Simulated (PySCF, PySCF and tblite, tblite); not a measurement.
# C6H10O: a path driven as ring inversion, and NMR exchange, part 3 of 4

PySCF and tblite. Atoms count from 0. The steps go on from the part before.

## Step 15: Single-point energy, minimum 2: PBE/pcSseg-1

Job settings and geometry (Å):

```
{"job": {"kind": "sp", "xc": "PBE", "basis": "pcSseg-1", "pop": false}, "charge": 0, "multiplicity": 1}
O     -0.391585    -2.718369     0.468778
C     -0.223876    -1.542425     0.264647
C     -1.315553    -0.625393    -0.235059
C     -1.113966     0.796974     0.277689
C      0.195913     1.402138    -0.242832
C      1.266348     0.328376    -0.475143
C      1.097978    -0.844894     0.484761
H     -1.281106    -0.637957    -1.328158
H     -2.285299    -1.025573     0.065563
H     -1.104346     0.772644     1.369341
H     -1.956165     1.421422    -0.024422
H      0.014780     1.930750    -1.180198
H      0.557341     2.137240     0.478198
H      1.199559    -0.048676    -1.497725
H      2.259515     0.763884    -0.355061
H      1.112702    -0.487314     1.518233
H      1.907370    -1.569004     0.378110
```

Output:

```text
coarse grid: 13808 points
cycle   1  E = -309.1898728816  dE =  7.433e-01  |g| = 9.305e-01  |ddm| = 3.719e+00
cycle   2  E = -308.4064099346  dE =  7.835e-01  |g| = 2.109e+00  |ddm| = 4.201e+00
cycle   3  E = -309.3313256866  dE = -9.249e-01  |g| = 4.449e-01  |ddm| = 3.649e+00
cycle   4  E = -309.3747300209  dE = -4.340e-02  |g| = 1.034e-01  |ddm| = 4.428e-01
cycle   5  E = -309.3770643238  dE = -2.334e-03  |g| = 2.715e-02  |ddm| = 1.147e-01
cycle   6  E = -309.3772160037  dE = -1.517e-04  |g| = 9.193e-03  |ddm| = 3.793e-02
cycle   7  E = -309.3772366815  dE = -2.068e-05  |g| = 1.822e-03  |ddm| = 1.206e-02
cycle   8  E = -309.3772374639  dE = -7.824e-07  |g| = 2.569e-04  |ddm| = 1.852e-03
final grid: 132176 points
cycle   9  E = -309.4508496970  dE = -3.707e-05  |g| = 2.086e-02  |ddm| = 5.413e-02
cycle  10  E = -309.4503452460  dE =  5.045e-04  |g| = 5.394e-02  |ddm| = 5.826e-02
cycle  11  E = -309.4509303308  dE = -5.851e-04  |g| = 8.194e-03  |ddm| = 4.831e-02
cycle  12  E = -309.4509443880  dE = -1.406e-05  |g| = 9.288e-04  |ddm| = 7.042e-03
cycle  13  E = -309.4509445947  dE = -2.067e-07  |g| = 1.679e-04  |ddm| = 1.394e-03
cycle  14  E = -309.4509446007  dE = -5.943e-09  |g| = 5.893e-05  |ddm| = 1.819e-04
cycle  15  E = -309.4509446015  dE = -8.231e-10  |g| = 1.320e-05  |ddm| = 7.970e-05
converged SCF energy = -309.4509446015
```

Wall time 23 s (1 thread of Arm Neoverse V1, shared host); peak memory 0.48 GiB.

Key values: HOMO -5.37 eV, LUMO -1.43 eV; dipole 3.04 D.

**Single-point energy, saddle of leg 3: PBE/pcSseg-1**

Job settings and geometry (Å):

```
{"job": {"kind": "sp", "xc": "PBE", "basis": "pcSseg-1", "pop": false}, "charge": 0, "multiplicity": 1}
O     -0.433712    -2.430805     1.174538
C     -0.206279    -1.450530     0.510409
C     -1.275341    -0.683857    -0.226315
C     -1.208318     0.815602     0.084441
C      0.218277     1.385736    -0.015110
C      1.210267     0.353325    -0.545306
C      1.185617    -0.886336     0.338166
H     -1.116119    -0.847708    -1.294926
H     -2.256249    -1.083069     0.035071
H     -1.597352     0.976499     1.090943
H     -1.873658     1.337478    -0.605308
H      0.227929     2.264144    -0.661861
H      0.554027     1.706974     0.972738
H      0.960262     0.087702    -1.574003
H      2.214907     0.780596    -0.552890
H      1.570009    -0.650902     1.334534
H      1.825734    -1.674850    -0.065119
```

Output:

```text
coarse grid: 13808 points
cycle   1  E = -309.1883998125  dE =  7.434e-01  |g| = 9.312e-01  |ddm| = 3.732e+00
cycle   2  E = -308.3780144601  dE =  8.104e-01  |g| = 2.132e+00  |ddm| = 4.365e+00
cycle   3  E = -309.3288544373  dE = -9.508e-01  |g| = 4.496e-01  |ddm| = 3.840e+00
cycle   4  E = -309.3732332452  dE = -4.438e-02  |g| = 1.071e-01  |ddm| = 4.547e-01
cycle   5  E = -309.3757434307  dE = -2.510e-03  |g| = 2.736e-02  |ddm| = 1.150e-01
cycle   6  E = -309.3758982653  dE = -1.548e-04  |g| = 9.072e-03  |ddm| = 3.579e-02
cycle   7  E = -309.3759180402  dE = -1.977e-05  |g| = 1.995e-03  |ddm| = 1.128e-02
cycle   8  E = -309.3759189722  dE = -9.319e-07  |g| = 3.087e-04  |ddm| = 1.980e-03
final grid: 132176 points
cycle   9  E = -309.4501273385  dE = -2.003e-05  |g| = 2.107e-02  |ddm| = 4.808e-02
cycle  10  E = -309.4495953307  dE =  5.320e-04  |g| = 5.538e-02  |ddm| = 5.931e-02
cycle  11  E = -309.4502099350  dE = -6.146e-04  |g| = 7.901e-03  |ddm| = 4.902e-02
cycle  12  E = -309.4502231403  dE = -1.321e-05  |g| = 9.041e-04  |ddm| = 6.925e-03
cycle  13  E = -309.4502233361  dE = -1.957e-07  |g| = 1.669e-04  |ddm| = 1.305e-03
cycle  14  E = -309.4502233420  dE = -5.933e-09  |g| = 5.723e-05  |ddm| = 1.797e-04
cycle  15  E = -309.4502233428  dE = -7.734e-10  |g| = 1.324e-05  |ddm| = 7.310e-05
converged SCF energy = -309.4502233428
```

It took 23 s on 1 thread of Arm Neoverse V1, shared host; peak memory 0.48 GiB.

This run: HOMO -5.34 eV, LUMO -1.48 eV; dipole 3.03 D.

## Step 16: Single-point energy, minimum 3: PBE/pcSseg-1

Job settings and geometry (Å):

```
{"job": {"kind": "sp", "xc": "PBE", "basis": "pcSseg-1", "pop": false}, "charge": 0, "multiplicity": 1}
O     -0.379238    -2.193913     1.477313
C     -0.179416    -1.363504     0.626917
C     -1.279804    -0.707315    -0.168918
C     -1.234287     0.825428    -0.054429
C      0.196700     1.352655     0.102797
C      1.194992     0.399718    -0.547128
C      1.210127    -0.906771     0.240978
H     -1.130588    -1.000482    -1.211002
H     -2.247301    -1.089176     0.158143
H     -1.831540     1.139963     0.802166
H     -1.693789     1.252667    -0.947641
H      0.275204     2.347817    -0.336995
H      0.444185     1.438601     1.163144
H      0.910080     0.222222    -1.585837
H      2.193908     0.839060    -0.549406
H      1.796528    -0.800833     1.156636
H      1.672769    -1.710353    -0.338437
```

Output:

```text
coarse grid: 13808 points
cycle   1  E = -309.1884829680  dE =  7.433e-01  |g| = 9.287e-01  |ddm| = 3.717e+00
cycle   2  E = -308.3830070710  dE =  8.055e-01  |g| = 2.127e+00  |ddm| = 4.299e+00
cycle   3  E = -309.3286218219  dE = -9.456e-01  |g| = 4.466e-01  |ddm| = 3.773e+00
cycle   4  E = -309.3723858005  dE = -4.376e-02  |g| = 1.076e-01  |ddm| = 4.532e-01
cycle   5  E = -309.3749111074  dE = -2.525e-03  |g| = 2.735e-02  |ddm| = 1.153e-01
cycle   6  E = -309.3750668385  dE = -1.557e-04  |g| = 8.912e-03  |ddm| = 3.468e-02
cycle   7  E = -309.3750856931  dE = -1.885e-05  |g| = 2.026e-03  |ddm| = 1.060e-02
cycle   8  E = -309.3750866503  dE = -9.573e-07  |g| = 3.211e-04  |ddm| = 2.004e-03
final grid: 132176 points
cycle   9  E = -309.4500038213  dE = -7.583e-06  |g| = 2.218e-02  |ddm| = 4.615e-02
cycle  10  E = -309.4493901833  dE =  6.136e-04  |g| = 5.944e-02  |ddm| = 6.325e-02
cycle  11  E = -309.4500959844  dE = -7.058e-04  |g| = 7.790e-03  |ddm| = 5.186e-02
cycle  12  E = -309.4501090063  dE = -1.302e-05  |g| = 8.311e-04  |ddm| = 6.877e-03
cycle  13  E = -309.4501091713  dE = -1.650e-07  |g| = 1.621e-04  |ddm| = 1.242e-03
cycle  14  E = -309.4501091769  dE = -5.625e-09  |g| = 5.607e-05  |ddm| = 1.814e-04
cycle  15  E = -309.4501091776  dE = -7.446e-10  |g| = 1.306e-05  |ddm| = 7.137e-05
converged SCF energy = -309.4501091776
```

Run time: 23 s. Hardware: 1 thread of Arm Neoverse V1, shared host; peak memory 0.47 GiB.

In short: HOMO -5.34 eV, LUMO -1.48 eV; dipole 3.03 D.

## Step 17: Kinetics and line shapes

Job settings and geometry (Å):

```
{"job": {"smiles": "O=C1CCCCC1", "charge": 0, "mult": 1, "motion": "ring", "what": "6-membered ring", "atoms": [1, 2, 3, 4, 5, 6], "ring": [1, 2, 3, 4, 5, 6], "study": "path", "level": {"kind": "nmr", "xc": "PBE", "basis": "pcSseg-1"}, "fields": [200, 270, 600], "first": 5, "seed": 277, "kind": "path"}, "charge": 0, "multiplicity": 1}
O     -0.443232    -2.288548     1.331221
C     -0.278086    -1.419463     0.513626
C     -1.404348    -0.573943    -0.034019
C     -1.091661     0.914531     0.140471
C      0.245896     1.262322    -0.502762
C      1.359897     0.426506     0.116991
C      1.075644    -1.067563    -0.058127
H     -1.512402    -0.799364    -1.097958
H     -2.334038    -0.837428     0.472546
H     -1.054535     1.149838     1.206417
H     -1.892449     1.508142    -0.304996
H      0.197596     1.070613    -1.577346
H      0.458700     2.323732    -0.361441
H      2.318358     0.670276    -0.345597
H      1.435339     0.654044     1.182610
H      1.843118    -1.668796     0.431582
H      1.069205    -1.312870    -1.123125
```

Output:

```text
stationary points (kcal/mol above the start)
  n  kind          group   xTB      DFT    lowest mode
  0  minimum      Cs       0.00     0.00      84.6
  1  saddle       C1       4.13     4.38    -103.4
  2  intermediate C1       3.03     3.84      62.8
  3  intermediate C2       2.54     3.30      59.2
  4  saddle       C1       3.15     3.80     -57.3
  5  intermediate C1       3.03     3.84      64.5
  6  saddle       C1       4.13     4.37    -103.6
  7  minimum      Cs       0.00     0.00      84.7

GFN2-xTB energies: T/K, barrier G, reaction G (kcal/mol), k forward, k back (1/s)
 150.00     3.73    -0.00   1.09e+07   1.09e+07
 200.00     3.80    -0.00   2.74e+08   2.73e+08
 250.00     3.88    -0.00   1.89e+09   1.89e+09
 298.15     3.98    -0.00   6.58e+09   6.57e+09
 350.00     4.09    -0.00   1.72e+10   1.71e+10
 400.00     4.22    -0.00   3.42e+10   3.42e+10
 500.00     4.51    -0.00   8.98e+10   8.97e+10

PBE/pcSseg-1 + D3(BJ) energies: T/K, barrier G, reaction G (kcal/mol), k forward, k back (1/s)
 150.00     3.97    -0.00   4.36e+06   4.34e+06
 200.00     4.04    -0.00   1.32e+08   1.32e+08
 250.00     4.12    -0.00   1.03e+09   1.03e+09
 298.15     4.22    -0.00   3.89e+09   3.88e+09
 350.00     4.33    -0.00   1.08e+10   1.08e+10
 400.00     4.46    -0.00   2.27e+10   2.27e+10
 500.00     4.75    -0.00   6.42e+10   6.41e+10
```

Barriers by level (kcal/mol; entropies in cal/(mol K)). Zero-point and thermal terms come from xTB in every row. ΔG‡ leaves symmetry out; the rate counts equivalent paths (a factor of 2) and all 3 saddles; effective ΔG‡, where given, is the barrier that would give that rate by Eyring's equation alone:

| level | ΔE‡ | with zero-point | ΔH‡ | ΔS‡ | ΔG‡ (298 K) | ΔE of reaction | k at 298 K (1/s) | effective ΔG‡ |
| --- | --- | --- | --- | --- | --- | --- | --- | --- |
| GFN2-xTB | 4.14 | 3.69 | 3.36 | -2.1 | 3.98 | 0.00 | 6.6e+09 | 4.06 |
| PBE/pcSseg-1 + D3(BJ) | 4.38 | 3.93 | 3.60 | -2.1 | 4.22 | 0.00 | 3.9e+09 | 4.37 |

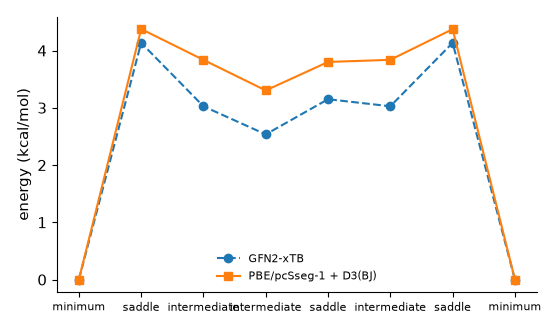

The xTB stationary points, at both levels.

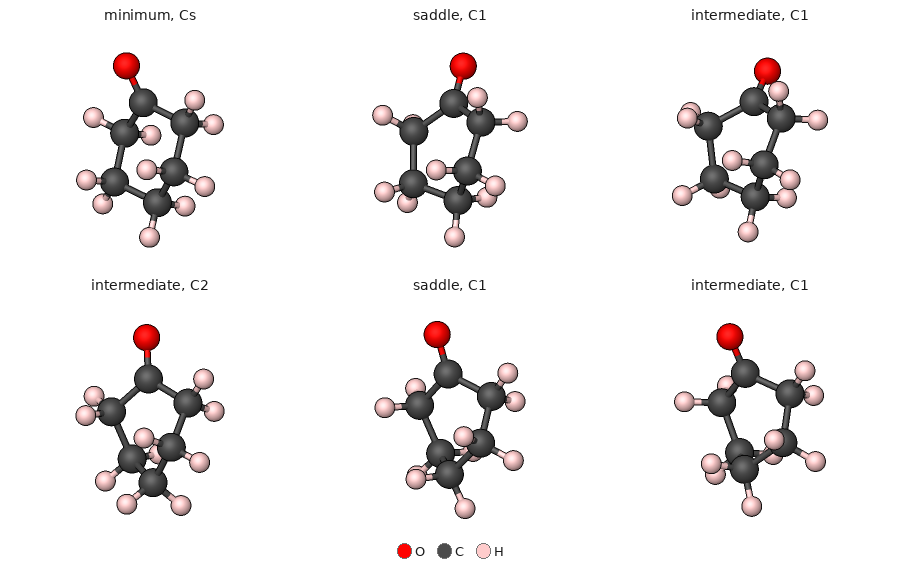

The stationary points in order.

Sites that the driver pairs across this motion, and where their lines would merge (no couplings; faster rotations or exchange between molecules can average them sooner):

| nucleus | sites: shielding (ppm) | proton frequency (MHz) | spread (Hz) | coalescence (K) | lines at 298 K |
| --- | --- | --- | --- | --- | --- |
| ¹H | H9, H14: 29.91; H10, H13: 29.35 | 200 | 112 | 87 | 1 |
| ¹H | H9, H14: 29.91; H10, H13: 29.35 | 270 | 152 | 88 | 1 |
| ¹H | H9, H14: 29.91; H10, H13: 29.35 | 600 | 337 | 92 | 1 |
| ¹H | H11: 30.06; H12: 29.70 | 200 | 72 | 86 | 1 |
| ¹H | H11: 30.06; H12: 29.70 | 270 | 98 | 87 | 1 |
| ¹H | H11: 30.06; H12: 29.70 | 600 | 217 | 90 | 1 |
| ¹H | H7, H16: 29.24; H8, H15: 29.36 | 200 | 24 | 82 | 1 |
| ¹H | H7, H16: 29.24; H8, H15: 29.36 | 270 | 33 | 83 | 1 |
| ¹H | H7, H16: 29.24; H8, H15: 29.36 | 600 | 73 | 86 | 1 |

## Step 18: Shieldings, start: LC-wPBE/pcSseg-1

Job settings and geometry (Å):

```
{"job": {"kind": "nmr", "xc": "LC-wPBE", "basis": "pcSseg-1", "pop": false}, "charge": 0, "multiplicity": 1}
O     -0.443232    -2.288548     1.331221
C     -0.278086    -1.419463     0.513626
C     -1.404348    -0.573943    -0.034019
C     -1.091661     0.914531     0.140471
C      0.245896     1.262322    -0.502762
C      1.359897     0.426506     0.116991
C      1.075644    -1.067563    -0.058127
H     -1.512402    -0.799364    -1.097958
H     -2.334038    -0.837428     0.472546
H     -1.054535     1.149838     1.206417
H     -1.892449     1.508142    -0.304996
H      0.197596     1.070613    -1.577346
H      0.458700     2.323732    -0.361441
H      2.318358     0.670276    -0.345597
H      1.435339     0.654044     1.182610
H      1.843118    -1.668796     0.431582
H      1.069205    -1.312870    -1.123125
```

Output:

```text
coarse grid: 13808 points
cycle   1  E = -309.4513036934  dE =  1.461e+00  |g| = 8.471e-01  |ddm| = 3.535e+00
cycle   2  E = -309.3451494892  dE =  1.062e-01  |g| = 1.225e+00  |ddm| = 1.589e+00
cycle   3  E = -309.6008299963  dE = -2.557e-01  |g| = 5.240e-02  |ddm| = 9.881e-01
cycle   4  E = -309.6016839339  dE = -8.539e-04  |g| = 3.012e-02  |ddm| = 8.401e-02
cycle   5  E = -309.6019250938  dE = -2.412e-04  |g| = 7.003e-03  |ddm| = 3.654e-02
cycle   6  E = -309.6019450721  dE = -1.998e-05  |g| = 1.914e-03  |ddm| = 1.491e-02
cycle   7  E = -309.6019470489  dE = -1.977e-06  |g| = 6.857e-04  |ddm| = 6.692e-03
final grid: 132176 points
cycle   8  E = -309.6672118908  dE = -5.659e-05  |g| = 5.767e-03  |ddm| = 2.889e-02
cycle   9  E = -309.6672111520  dE =  7.388e-07  |g| = 6.661e-03  |ddm| = 8.428e-03
cycle  10  E = -309.6672191906  dE = -8.039e-06  |g| = 8.451e-04  |ddm| = 4.455e-03
cycle  11  E = -309.6672193180  dE = -1.274e-07  |g| = 2.739e-04  |ddm| = 6.430e-04
cycle  12  E = -309.6672193357  dE = -1.764e-08  |g| = 3.395e-05  |ddm| = 3.607e-04
cycle  13  E = -309.6672193362  dE = -5.064e-10  |g| = 1.199e-05  |ddm| = 9.230e-05
converged SCF energy = -309.6672193362

GIAO shielding tensors (ppm)
atom      isotropic    diamagn.    paramagn.     s11        s22        s33       span
  0 O     -343.634     397.541    -741.174   -948.909   -406.433    324.441   1273.349
  1 C      -27.655     248.169    -275.824   -112.847    -82.170    112.051    224.898
  2 C      146.772     250.425    -103.652    134.402    136.866    169.048     34.646
  3 C      162.285     246.768     -84.484    152.947    159.103    174.803     21.856
  4 C      163.990     247.011     -83.021    159.347    163.150    169.473     10.126
  5 C      162.280     246.773     -84.493    152.945    159.104    174.791     21.846
  6 C      146.780     250.427    -103.647    134.414    136.890    169.036     34.622
  7 H       29.644      30.452      -0.808     26.789     28.060     34.084      7.295
  8 H       29.501      30.035      -0.533     25.476     27.874     35.155      9.678
  9 H       30.294      30.696      -0.401     26.218     28.576     36.088      9.870
 10 H       29.812      29.738       0.074     24.721     27.837     36.879     12.158
 11 H       30.307      30.903      -0.596     26.476     28.592     35.852      9.375
 12 H       30.017      29.834       0.184     25.362     27.837     36.853     11.490
 13 H       29.812      29.742       0.070     24.720     27.838     36.878     12.158
 14 H       30.294      30.697      -0.402     26.219     28.576     36.088      9.869
 15 H       29.502      30.036      -0.534     25.476     27.873     35.156      9.680
 16 H       29.644      30.455      -0.810     26.788     28.062     34.084      7.296
```

Wall time 36 s (1 thread of Arm Neoverse V1, shared host); peak memory 0.83 GiB.

This run: HOMO -9.69 eV, LUMO 2.05 eV; dipole 3.27 D.

[end of part 3 of 4]
